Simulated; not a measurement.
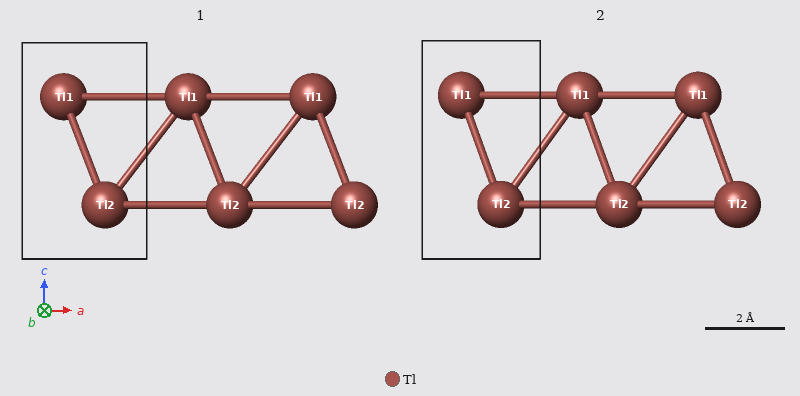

Two geometries of solid Tl (built on the hcp type), drawn at one scale. One is the start of a relaxation, the other its converged end. Style: ball-and-stick. Shown: the cell of the calculation, repeated 3 × 1 × 1 with one cell outlined, along the b axis.

All numbers below come from DFT PBE, scalar-relativistic, plane waves, PAW. Settings: plane-wave cutoff 420 eV; k-point mesh 14 × 14 × 8; occupations gaussian; smearing width 0.05 eV; no spin polarisation; cell and atoms relaxed; force threshold 0.01 eV/Å; at most 60 steps.

### Which of the two is the end point?

Structure 1 is the relaxed one. No atom moves by more than 0.005 Å relative to the cell. The volume changes by +10.0 %, with a = b 3.460 → 3.645 Å (+5.4 %), c 5.533 → 5.482 Å (−0.9 %). Near-neighbour distances that change, for instance: Tl1–Tl1 3.460 → 3.645 Å, Tl1–Tl2 3.412 → 3.456 Å. Among the angles between lasting bonds that change: Tl2–Tl1–Tl2 108.3° → 105.0°, Tl2–Tl1–Tl2 60.9° → 63.7°. The space group stays P6_3/mmc (No. 194). After 8 accepted moves (10 points after the start) the energy has fallen by 49.8 meV per cell of the calculation. All forces vanish by symmetry, so only the cell relaxes. The pressure goes from 3.03 to 0.00 GPa. The line search rejected the trial step at point 7 of the run. At 1 point the geometry stayed and the basis and grid were re-selected for the new cell (energy shift of 1.3 meV per cell of the calculation at most each time).

Cost: a run of the PBE cell relaxation behind this (2 atoms in its input) needed 5.6 s of wall time on 8 threads (processor not recorded). The program was a development build.
